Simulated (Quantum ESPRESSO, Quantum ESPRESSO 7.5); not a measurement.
# 1T-PtSSe, 2 layers, AA stacking: a series in the field along the normal

What law, if any, do the results for 1T-PtSSe, 2 layers, AA stacking follow against the field along the normal?

Method: plane-wave DFT, PBE, GBRV ultrasoft pseudopotentials (geometry by pw.x at PBE-D3(BJ), GBRV ultrasoft), in Quantum ESPRESSO 7.5.

**1. Starting point**

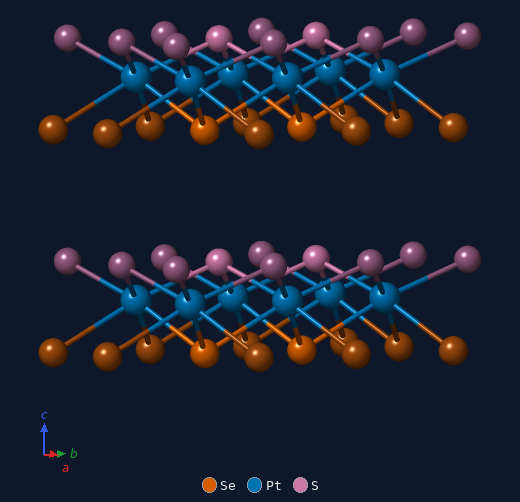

The cell as given, from the side, with the c axis up (selenium orange, platinum blue, sulfur pink). 1×2×1 cells are drawn. Some periodic images of atoms are drawn too.

The cell holds 6 atoms: 2 Se, 2 Pt and 2 S. Its edges and angles: a = 3.660 Å, b = 3.660 Å, c = 24.445 Å, α = 90.0°, β = 90.0°, γ = 120.0°. It derives from PtSSe. Vacuum lies along c.

Set-up: Cell and atoms are relaxed without a field with a D3(BJ) correction and then held. Sawtooth field with dipole correction, 17 Å of vacuum in the starting cell, Fermi-Dirac smearing of 0.002 Ry; bands along a path at each field.

Members -0.05, 0.1, -0.1, 0.2, -0.2, 0.3 and -0.3 took the same steps and show in the table alone.

This sheet is a model structure: its symmetry is held, and its stability is not tested here.

**2. Variable-cell relaxation of the reference**

What the set-up leaves free in this member is relaxed.

Contents of ref.relax.in:

```
&control
  prefix = 'ref.relax'
  outdir = './out'
  pseudo_dir = './pseudo'
  nstep = 80
  forc_conv_thr = 0.0004
  calculation = 'vc-relax'
  etot_conv_thr = 1e-06
/
&system
  ibrav = 0
  nat = 6
  ntyp = 3
  ecutwfc = 50
  ecutrho = 250
  vdw_corr = 'grimme-d3'
  dftd3_version = 4
  occupations = 'smearing'
  smearing = 'fd'
  degauss = 0.004
/
&electrons
  conv_thr = 1e-09
  mixing_beta = 0.4
  electron_maxstep = 120
  mixing_mode = 'plain'
/
&ions
/
&cell
  cell_dofree = '2Dxy'
  press_conv_thr = 0.3
/
ATOMIC_SPECIES
  Se  78.9710  se_pbe_v1.uspp.F.UPF
  Pt  195.0840  pt_pbe_v1.4.uspp.F.UPF
  S   32.0600  s_pbe_v1.4.uspp.F.UPF
CELL_PARAMETERS angstrom
  3.66000000000000 0.00000000000000 0.00000000000000
  -1.83000000000000 3.16965297785105 0.00000000000000
  0.00000000000000 0.00000000000000 24.44481529374090
ATOMIC_POSITIONS crystal
  Se  0.666666666700 0.333333333300 0.347721997399
  Pt  0.000000000000 0.000000000000 0.397956799386
  S   0.333333333300 0.666666666700 0.434546447548
  Se  0.666666666700 0.333333333300 0.565453552452
  Pt  0.000000000000 0.000000000000 0.615688354438
  S   0.333333333300 0.666666666700 0.652278002601
K_POINTS automatic
  12 12 1 0 0 0
```

The run is started by

```
> OMP_NUM_THREADS=1 mpirun -n 4 pw.x -nk 4 -in ref.relax.in > ref.relax.out
```

What it wrote:

```text
Program PWSCF v.7.5 starts
[citation notice left out]

     Parallel version (MPI & OpenMP), running on       4 processor cores
     Number of MPI processes:                 4
     Threads/MPI process:                     1

     MPI processes distributed on     1 nodes
[...]
Current dimensions of program PWSCF are:
     Max number of different atomic species (ntypx) = 10
     Max number of k-points (npk) =  40000
     Max angular momentum in pseudopotentials (lmaxx) =  4
     Message from routine setup:
     using ibrav=0 with symmetry is DISCOURAGED, use correct ibrav instead

     K-points division:     npool     =       4
     Subspace diagonalization in iterative solution of the eigenvalue problem:
     a serial algorithm will be used

     G-vector sticks info
     --------------------
     sticks:   dense  smooth     PW     G-vecs:    dense   smooth      PW
     Sum         823     661    199               127739    91491   14759

     Using Slab Decomposition

     bravais-lattice index     =            0
     lattice parameter (alat)  =       6.9164  a.u.
     unit-cell volume          =    1913.7102 (a.u.)^3
     number of atoms/cell      =            6
     number of atomic types    =            3
     number of electrons       =        56.00
     number of Kohn-Sham states=           34
     kinetic-energy cutoff     =      50.0000  Ry
     charge density cutoff     =     250.0000  Ry
     scf convergence threshold =      1.0E-09
     mixing beta               =       0.4000
     number of iterations used =            8  plain     mixing
     energy convergence thresh.=      1.0E-06
     force convergence thresh. =      4.0E-04
     press convergence thresh. =      3.0E-01
     Exchange-correlation=  SLA  PW   PBX  PBC
                           (   1   4   3   4   0   0   0)
     nstep                     =           80

     celldm(1)=   6.916398  celldm(2)=   0.000000  celldm(3)=   0.000000
     celldm(4)=   0.000000  celldm(5)=   0.000000  celldm(6)=   0.000000

     crystal axes: (cart. coord. in units of alat)
               a(1) = (   1.000000   0.000000   0.000000 )
               a(2) = (  -0.500000   0.866025   0.000000 )
               a(3) = (   0.000000   0.000000   6.678911 )

     reciprocal axes: (cart. coord. in units 2 pi/alat)
               b(1) = (  1.000000  0.577350 -0.000000 )
               b(2) = (  0.000000  1.154701  0.000000 )
               b(3) = (  0.000000 -0.000000  0.149725 )

     PseudoPot. # 1 for Se read from file:
     ./pseudo/se_pbe_v1.uspp.F.UPF
     Pseudo is Ultrasoft + core correction, Zval =  6.0
     Generated by new atomic code, or converted to UPF format
     Using radial grid of  877 points,  6 beta functions with:
                l(1) =   0
                l(2) =   0
                l(3) =   1
                l(4) =   1
                l(5) =   2
                l(6) =   2
     Q(r) pseudized with  8 coefficients,  rinner =    1.300   1.300   1.300
                                                       1.300   1.300

     PseudoPot. # 2 for Pt read from file:
     ./pseudo/pt_pbe_v1.4.uspp.F.UPF
     Pseudo is Ultrasoft + core correction, Zval = 16.0
     Generated by new atomic code, or converted to UPF format
     Using radial grid of  985 points,  6 beta functions with:
                l(1) =   0
                l(2) =   0
                l(3) =   1
                l(4) =   1
                l(5) =   2
                l(6) =   2
     Q(r) pseudized with  8 coefficients,  rinner =    1.300   1.300   1.300
                                                       1.300   1.300

     PseudoPot. # 3 for S  read from file:
     ./pseudo/s_pbe_v1.4.uspp.F.UPF
     Pseudo is Ultrasoft + core correction, Zval =  6.0
     Generated by new atomic code, or converted to UPF format
     Using radial grid of  907 points,  6 beta functions with:
                l(1) =   0
                l(2) =   0
                l(3) =   1
                l(4) =   1
                l(5) =   2
                l(6) =   2
     Q(r) pseudized with  8 coefficients,  rinner =    1.300   1.300   1.300
                                                       1.300   1.300

     atomic species   valence    mass     pseudopotential
     Se                6.00    78.97100     Se( 1.00)
     Pt               16.00   195.08400     Pt( 1.00)
     S                 6.00    32.06000     S ( 1.00)

      6 Sym. Ops. (no inversion) found

   Cartesian axes

     site n.     atom                  positions (alat units)
         1        Se     tau(   1) = (   0.5000000   0.2886751   2.3224044  )
         2        Pt     tau(   2) = (   0.0000000   0.0000000   2.6579182  )
         3        S      tau(   3) = (  -0.0000000   0.5773503   2.9022972  )
         4        Se     tau(   4) = (   0.5000000   0.2886751   3.7766141  )
         5        Pt     tau(   5) = (   0.0000000   0.0000000   4.1121279  )
         6        S      tau(   6) = (  -0.0000000   0.5773503   4.3565069  )

     --------------------------------------------
     DFT-D3 Dispersion Correction (3-body terms):
     --------------------------------------------
       Reference C6 values for interpolation:

         atom   Coordination number   C6
         S          0.000           268.01
         S          0.995           261.99
         S          1.990           251.62
         Se         0.000           427.35
         Se         0.990           427.57
         Se         1.981           421.05
         Pt         0.000           782.29
         Pt         1.919           692.72
         Pt         6.667           673.75

       Values used:

         atom   Coordination number  R0_AB[au]  C6      C8
         Se         4.041            3.332    421.05  29958.36
         Pt         6.195            3.168    673.75  70061.90
         S          3.982            3.128    251.62  12327.25
         Se         4.098            3.332    421.05  29958.36
         Pt         6.188            3.168    673.75  70061.90
         S          3.932            3.128    251.62  12327.25

         Molecular C6 ( Ry / a.u.^6 ) =     15523.17

     number of k points=    19  Fermi-Dirac smearing, width (Ry)=  0.0040
                       cart. coord. in units 2pi/alat
        k(    1) = (   0.0000000   0.0000000   0.0000000), wk =   0.0138889
        k(    2) = (   0.0000000   0.0962250   0.0000000), wk =   0.0833333
        k(    3) = (   0.0000000   0.1924501   0.0000000), wk =   0.0833333
        k(    4) = (   0.0000000   0.2886751   0.0000000), wk =   0.0833333
[...]
Total force =     0.132437     Total SCF correction =     0.000055

     Computing stress (Cartesian axis) and pressure

     negative rho (up, down):  3.507E-01 0.000E+00
          total   stress  (Ry/bohr**3)                   (kbar)     P=       25.20
   0.00014816   0.00000000  -0.00000000           21.79        0.00       -0.00
   0.00000000   0.00014816  -0.00000000            0.00       21.79       -0.00
   0.00000000   0.00000000   0.00021766            0.00        0.00       32.02

     Energy error            =      5.6E-02 Ry
     Gradient error          =      7.7E-02 Ry/Bohr
     Cell gradient error     =      2.2E+01 kbar

     number of scf cycles    =   2
     number of bfgs steps    =   1

     enthalpy           old  =    -557.0079640077 Ry
     enthalpy           new  =    -557.0638575685 Ry

     CASE: enthalpy          _new < enthalpy          _old

     new trust radius        =       0.1524627813 bohr
     new conv_thr            =       0.0000000010 Ry

     new unit-cell volume =   1984.98438 a.u.^3 (   294.14434 Ang^3 )
     density =      3.45623 g/cm^3

CELL_PARAMETERS (angstrom)
   3.727533461  -0.000000000   0.000000000
  -1.863766730   3.228138671   0.000000000
   0.000000000   0.000000000  24.444815294

ATOMIC_POSITIONS (crystal)
Se               0.6666666667        0.3333333333        0.3444522273
Pt              -0.0000000000       -0.0000000000        0.3953623300
S                0.3333333333        0.6666666667        0.4408473800
Se               0.6666666667        0.3333333333        0.5620455488
Pt              -0.0000000000       -0.0000000000        0.6125346605
S                0.3333333333        0.6666666667        0.6584030073

[...]
NEW-OLD atomic charge density approx. for the potential
     New effective cutoffs (rho, wfc):  249.05   49.92

     negative rho (up, down):  3.447E-01 0.000E+00

     total cpu time spent up to now is      297.8 secs

     per-process dynamical memory:   144.9 Mb

     Self-consistent Calculation

     iteration #  1     ecut=    50.00 Ry     beta= 0.40
     Davidson diagonalization with overlap
     c_bands:  1 eigenvalues not converged
     c_bands:  1 eigenvalues not converged
     ethr =  1.00E-06,  avg # of iterations = 14.4

     negative rho (up, down):  3.446E-01 0.000E+00

     total cpu time spent up to now is      320.4 secs

     total energy              =    -557.08487182 Ry
     estimated scf accuracy    <       0.00737350 Ry

[...]
iteration # 12     ecut=    50.00 Ry     beta= 0.40
[...]
negative rho (up, down):  3.445E-01 0.000E+00

[...]
End of self-consistent calculation

[...]
the Fermi energy is     1.2032 ev

!    total energy              =    -557.08738417 Ry
     estimated scf accuracy    <          1.9E-10 Ry
     smearing contrib. (-TS)   =      -0.00001281 Ry
     internal energy E=F+TS    =    -557.08737136 Ry

     The total energy is F=E-TS. E is the sum of the following terms:
     one-electron contribution =   -2766.98367901 Ry
     hartree contribution      =    1393.94419008 Ry
     xc contribution           =    -189.98412231 Ry
     ewald contribution        =    1006.07864832 Ry
     DFT-D3 Dispersion         =      -0.14240844 Ry

     convergence has been achieved in  12 iterations

     negative rho (up, down):  3.445E-01 0.000E+00

     Forces acting on atoms (cartesian axes, Ry/au):

     atom    1 type  1   force =     0.00000000    0.00000000   -0.02154942
     atom    2 type  2   force =     0.00000000    0.00000000    0.00399340
     atom    3 type  3   force =     0.00000000    0.00000000    0.02420732
     atom    4 type  1   force =     0.00000000    0.00000000   -0.02530130
     atom    5 type  2   force =     0.00000000    0.00000000   -0.00141969
     atom    6 type  3   force =     0.00000000    0.00000000    0.02006969

     Total force =     0.045949     Total SCF correction =     0.000058

     Computing stress (Cartesian axis) and pressure

     negative rho (up, down):  3.445E-01 0.000E+00
          total   stress  (Ry/bohr**3)                   (kbar)     P=       -2.48
  -0.00005864  -0.00000000   0.00000000           -8.63       -0.00        0.00
  -0.00000000  -0.00005864   0.00000000           -0.00       -8.63        0.00
   0.00000000   0.00000000   0.00006665            0.00        0.00        9.81

     Energy error            =      2.4E-02 Ry
     Gradient error          =      2.5E-02 Ry/Bohr
     Cell gradient error     =      8.6E+00 kbar

     number of scf cycles    =   3
     number of bfgs steps    =   2

     enthalpy           old  =    -557.0638575685 Ry
     enthalpy           new  =    -557.0873841705 Ry

     CASE: enthalpy          _new < enthalpy          _old

     new trust radius        =       0.0620240806 bohr
     new conv_thr            =       0.0000000006 Ry

     new unit-cell volume =   1984.04620 a.u.^3 (   294.00531 Ang^3 )
     density =      3.45787 g/cm^3

CELL_PARAMETERS (angstrom)
   3.726652468  -0.000000000   0.000000000
  -1.863326234   3.227375708   0.000000000
   0.000000000   0.000000000  24.444815294

ATOMIC_POSITIONS (crystal)
Se               0.6666666667        0.3333333333        0.3434861762
Pt              -0.0000000000       -0.0000000000        0.3952249443
S                0.3333333333        0.6666666667        0.4421900667
Se               0.6666666667        0.3333333333        0.5609557109
Pt              -0.0000000000       -0.0000000000        0.6121816758
S                0.3333333333        0.6666666667        0.6596065799

[...]
NEW-OLD atomic charge density approx. for the potential
     New effective cutoffs (rho, wfc):  249.05   49.92

     negative rho (up, down):  3.446E-01 0.000E+00

     total cpu time spent up to now is      418.0 secs

     per-process dynamical memory:   144.9 Mb

[...]
!    total energy              =    -557.09089818 Ry
[...]
Total force =     0.024092     Total SCF correction =     0.000031
[...]
number of bfgs steps    =   3
[...]
new trust radius        =       0.0633432266 bohr
[...]
!    total energy              =    -557.09393237 Ry
[...]
Total force =     0.012855     Total SCF correction =     0.000035
[...]
number of bfgs steps    =   4
[...]
new trust radius        =       0.0801049467 bohr
[...]
!    total energy              =    -557.09727899 Ry
[...]
Total force =     0.016520     Total SCF correction =     0.000057
[...]
number of bfgs steps    =   5
[...]
new trust radius        =       0.0838167082 bohr
[...]
Total force =     0.020085     Total SCF correction =     0.000014
[...]
number of bfgs steps    =  17
[...]
new trust radius        =       0.1121783668 bohr
[...]
!    total energy              =    -557.10143806 Ry
[...]
Total force =     0.017801     Total SCF correction =     0.000039
[...]
number of bfgs steps    =  18
[...]
new trust radius        =       0.0105332885 bohr
[...]
Self-consistent Calculation

     iteration #  1     ecut=    50.00 Ry     beta= 0.40
     Davidson diagonalization with overlap
     ethr =  1.00E-06,  avg # of iterations =  5.0

     negative rho (up, down):  3.507E-01 0.000E+00

     total cpu time spent up to now is     2417.6 secs

     total energy              =    -557.10156124 Ry
     estimated scf accuracy    <       0.00008847 Ry

[...]
iteration #  7     ecut=    50.00 Ry     b
[key lines of the parts left out:]
total energy              =    -557.10160255 Ry
the Fermi energy is     1.6362 ev
convergence has been achieved in  13 iterations
```

It took 51 min on 4 MPI ranks of Arm Neoverse N1, shared host; peak memory 1.1 GiB; 3.4 h of CPU time.

Relaxation path (22 of 24):

```csv
step,energy less that of the first step (eV),largest force (eV/Å),volume (Å³)
1,0.0000,3.5636,283.58
2,-0.7605,1.9921,289.79
3,-1.0806,0.6505,294.14
4,-1.1284,0.4000,294.01
5,-1.1697,0.2304,291.73
6,-1.2152,0.2789,286.49
8,-1.2494,0.1149,278.85
9,-1.2502,0.0635,278.80
10,-1.2504,0.0446,278.89
11,-1.2508,0.0636,278.96
12,-1.2514,0.0858,279.04
13,-1.2523,0.1156,279.14
14,-1.2537,0.1505,279.28
15,-1.2558,0.1893,279.48
16,-1.2589,0.2312,279.78
17,-1.2632,0.2724,280.22
19,-1.2718,0.2618,281.76
20,-1.2740,0.1772,281.92
21,-1.2753,0.1056,281.84
22,-1.2760,0.0060,281.66
23,-1.2761,0.0036,281.64
24,-1.2758,0.0035,281.64
```

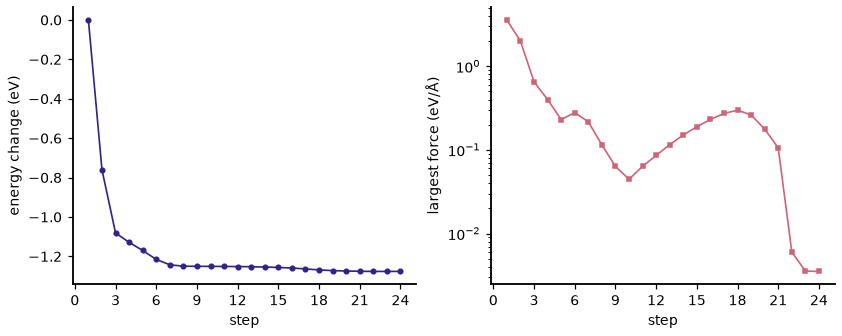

Energy and largest force along the relaxation.

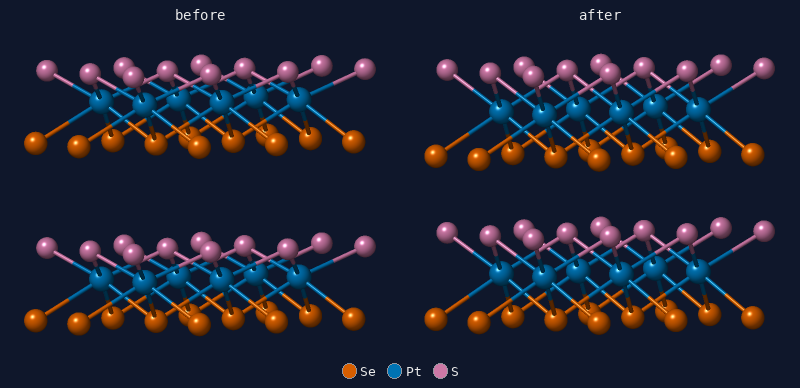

The structure before and after the relaxation, drawn at the same scale.

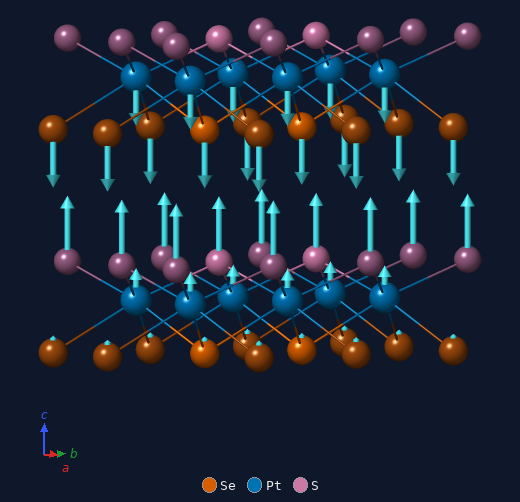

Displacements in the relaxation, exaggerated, measured against the changing cell; the longest in the cell stands for 0.46 Å. 1×2×1 cells are drawn. Some periodic images of atoms are drawn too.

```csv
cell as run,before,after,change
a (Å),3.660,3.647,-0.3 %
b (Å),3.660,3.647,-0.3 %
```

The atoms that moved most (Å, along periodic axes as changes of fractional coordinates times the final cell, across vacuum about the mean position):

```csv
atom,dx,dy,dz,length
S3,0.000,0.000,0.456,0.456
Se4,0.000,0.000,-0.385,0.385
Pt5,0.000,0.000,-0.298,0.298
Pt2,0.000,0.000,0.163,0.163
Se1,0.000,0.000,0.042,0.042
S6,0.000,0.000,0.022,0.022
```

Final coordinates:

```cif
data_structure
_symmetry_space_group_name_H-M 'P 1'
_symmetry_Int_Tables_number 1
_cell_length_a 3.6475
_cell_length_b 3.6475
_cell_length_c 24.4448
_cell_angle_alpha 90.000
_cell_angle_beta 90.000
_cell_angle_gamma 120.000
_cell_volume 281.64
loop_
_atom_site_label
_atom_site_type_symbol
_atom_site_fract_x
_atom_site_fract_y
_atom_site_fract_z
_atom_site_occupancy
Se1 Se 0.66667 0.33333 0.34942 1
Pt2 Pt 0.00000 0.00000 0.40461 1
S3 S 0.33333 0.66667 0.45322 1
Se4 Se 0.66667 0.33333 0.54972 1
Pt5 Pt 0.00000 0.00000 0.60348 1
S6 S 0.33333 0.66667 0.65319 1
```

 The last row is no step: it is a fresh SCF in the final cell with a new plane-wave basis, +0 meV from the row before.

This step gave:

| Item | Value |
| --- | --- |
| free energy | -7579.7552 eV |
| energy at zero smearing | -7579.7545 eV |
| Fermi energy | 1.626 eV |

(Continued in part 2 of 4.)

[Logs are printed without paths, hosts, clocks, repeated set-up lines and the standing remarks that a program may print on its own settings, such as how far it seeks lower states.]

[Hosts, paths, dates, database ids (printed as entryN), source tags and the programs' standing remarks are cut or masked in the printed files.]

[Maps of the electrostatic potential energy from the unnamed code leave out the sawtooth potential of an applied field or a dipole correction, so their vacuum need not be flat; planar profiles and work functions include it.]
